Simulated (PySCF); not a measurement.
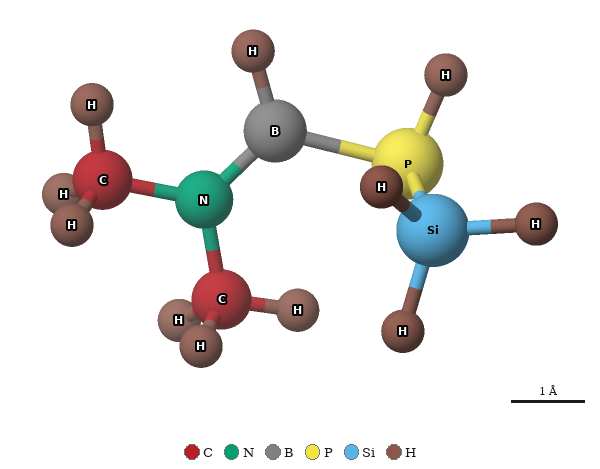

*The structure as given in the input (ball-and-stick view, seen at a tilt).*

# C$_{2}$H$_{11}$BNPSi: excited-state calculation

System: C$_{2}$H$_{11}$BNPSi, SMILES CN(C)BP[SiH3].
Method: TDA B97-2/6-311G**, vertical, gas phase, core orbitals frozen in the response (PySCF 2.14.0).

The geometry comes from this level: GFN2-xTB. It belongs to a series of runs on one base structure; here: B97-2/6-311G**; 6 states, TDA.

### Log
```
coarse grid: 14392 points
cycle   1  E = -793.3206420820  dE =  3.278e-01  |g| = 3.140e-01  |ddm| = 2.988e+00
cycle   2  E = -793.3215489375  dE = -9.069e-04  |g| = 2.997e-01  |ddm| = 6.297e-01
cycle   3  E = -793.3461306621  dE = -2.458e-02  |g| = 7.826e-02  |ddm| = 3.707e-01
cycle   4  E = -793.3473423629  dE = -1.212e-03  |g| = 3.579e-02  |ddm| = 7.768e-02
cycle   5  E = -793.3476107991  dE = -2.684e-04  |g| = 6.056e-03  |ddm| = 2.555e-02
cycle   6  E = -793.3476204197  dE = -9.621e-06  |g| = 1.950e-03  |ddm| = 8.979e-03
final grid: 127560 points
cycle   7  E = -793.3401912951  dE = -5.167e-05  |g| = 6.047e-03  |ddm| = 2.854e-02
cycle   8  E = -793.3401835962  dE =  7.699e-06  |g| = 8.008e-03  |ddm| = 1.096e-02
cycle   9  E = -793.3401996695  dE = -1.607e-05  |g| = 1.160e-03  |ddm| = 6.524e-03
cycle  10  E = -793.3401999130  dE = -2.435e-07  |g| = 4.918e-04  |ddm| = 1.228e-03
cycle  11  E = -793.3401999793  dE = -6.638e-08  |g| = 4.606e-05  |ddm| = 5.379e-04
cycle  12  E = -793.3401999797  dE = -4.122e-10  |g| = 2.276e-05  |ddm| = 6.571e-05
```

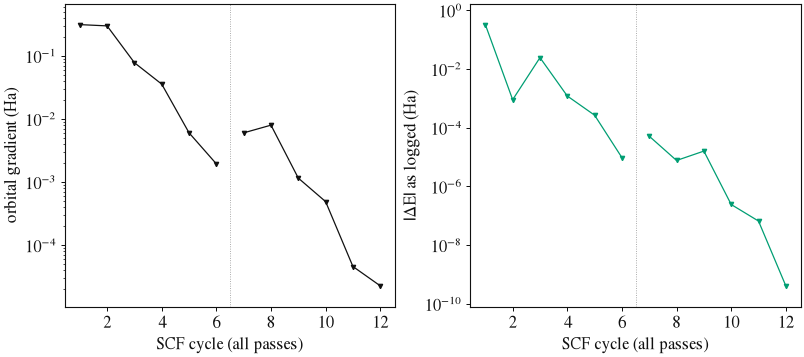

*Convergence of the self-consistent field: orbital gradient and size of the energy change against the SCF cycle. The dotted line marks the change from a coarse to the final integration grid.*

The first 6 cycles use a coarse grid, the final grid takes over at cycle 7, and the field converges after 12 cycles in all.

```
converged SCF energy = -793.3401999797

Static polarisability (au): isotropic 97.114, principal 83.268 91.309 116.767

Singlet excitations
state   eV       nm        f      main configurations
  1   5.3387    232.2   0.06738   H->L 0.91
  2   6.1600    201.3   0.07374   H->L+1 0.90
  3   6.5576    189.1   0.19041   H-1->L 0.72
  4   6.6703    185.9   0.10174   H->L+2 0.75, H->L+3 0.08
  5   6.7669    183.2   0.10883   H->L+3 0.79, H-1->L+1 0.09
  6   7.0407    176.1   0.04486   H->L+4 0.65, H-2->L 0.18
```

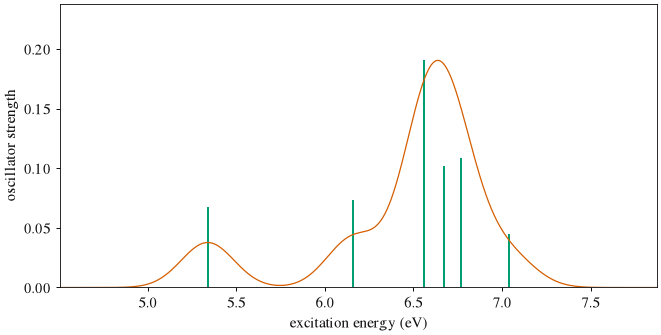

*Computed excitations as sticks (degenerate states added up, dark ones marked on the axis), with a Gaussian envelope of 0.35 eV full width at half maximum, scaled to the tallest.*

Of the 6 states the lowest lies at 5.34 eV (f = 0.067); the strongest line is at 6.56 eV, or 189 nm (f = 0.190).

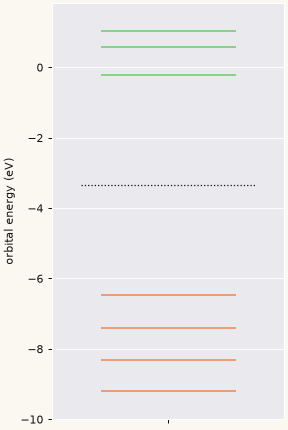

*Orbital energies near the frontier; the dotted line parts filled from empty levels, and levels within 0.02 eV of each other stand side by side.*

Highest filled −6.47 eV, lowest empty −0.22 eV, 6.25 eV apart.

This output came from the following input.

### The input
```
{"job": {"kind": "uv", "xc": "B97-2", "basis": "6-311G**", "nstates": 6, "ntriplets": 0, "tda": true}, "charge": 0, "multiplicity": 1}
C     -0.829512    -0.695217    -1.027780
N     -1.043950     0.136321     0.134821
C     -2.301131    -0.163002     0.785094
B     -0.158057     1.094170     0.587970
P      1.492122     1.402066    -0.307177
Si     2.662205    -0.301484     0.505518
H      0.068650    -0.371684    -1.552650
H     -1.681983    -0.620478    -1.710024
H     -0.713028    -1.744500    -0.737188
H     -2.333119    -1.214567     1.086419
H     -2.419045     0.459833     1.667191
H     -3.138693     0.022639     0.105495
H     -0.445987     1.741303     1.523132
H      2.004504     2.343087     0.565739
H      4.073737     0.060114     0.384724
H      2.361990    -1.469874    -0.326317
H      2.394299    -0.666695     1.902970
```

The first line tells a small driver script what to run in PySCF; the rest is the geometry in Å.

Launch command:
```bash
OMP_NUM_THREADS=1 python <driver script> task.json out
```

### Key numbers

- outcome: converged
- total energy: −793.340200 hartree
- HOMO: −6.47 eV
- LUMO: −0.22 eV
- dipole moment: 2.45 D
- mean polarisability: 97.11 a.u.
- lowest excitation: 5.34 eV
- hardware: 1 CPU thread, shared host
- wall time: 33 s
- peak memory: 0.81 GiB

### Remarks

Settings chosen away from the usual ones: B97-2/6-311G**; 6 states, TDA.

Hardware: one thread of Arm Neoverse N1. The machine was shared with other jobs.
